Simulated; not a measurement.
# Simulated scanning tunnelling microscopy of Al(110)-(1x2) missing row

Constant-current images of Al(110)-(1x2) missing row, simulated with PBEsol, 8 × 20 k-points in the plane, at a sample bias of −1.2 V and +1.2 V. Heights count from the topmost atom.

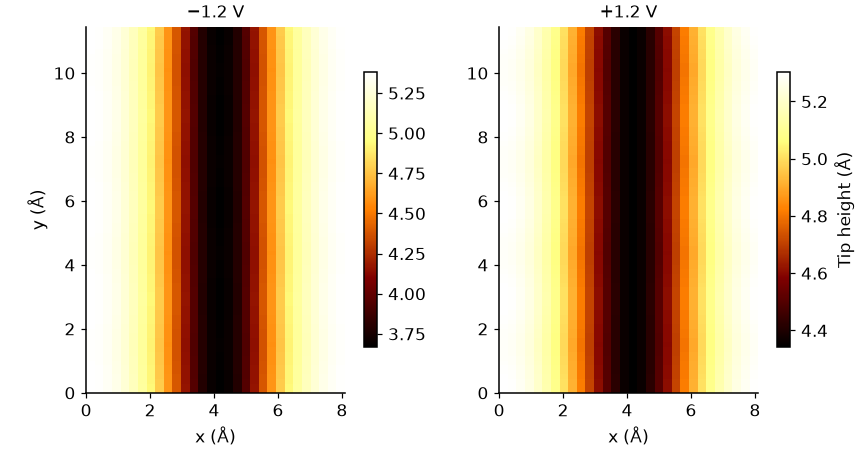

At −1.2 V, where electrons tunnel out of filled states of the sample, the tip stands highest along rows of Al atoms, and its height varies by 1.71 Å. At +1.2 V, where electrons tunnel into empty states of the sample, the tip stands highest along rows of Al atoms, and its height varies by 0.96 Å. Both polarities show the maximum at the same kind of site. The images rest on the density of states at the tip's centre (Tersoff–Hamann), without a real tip's shape or forces.

The run (SCF and DOS, PBEsol, Al, 9 atoms, k-mesh 8×20×1, cutoff 420 eV) took 2.3 min on 2 threads of Arm Neoverse N1, shared host.
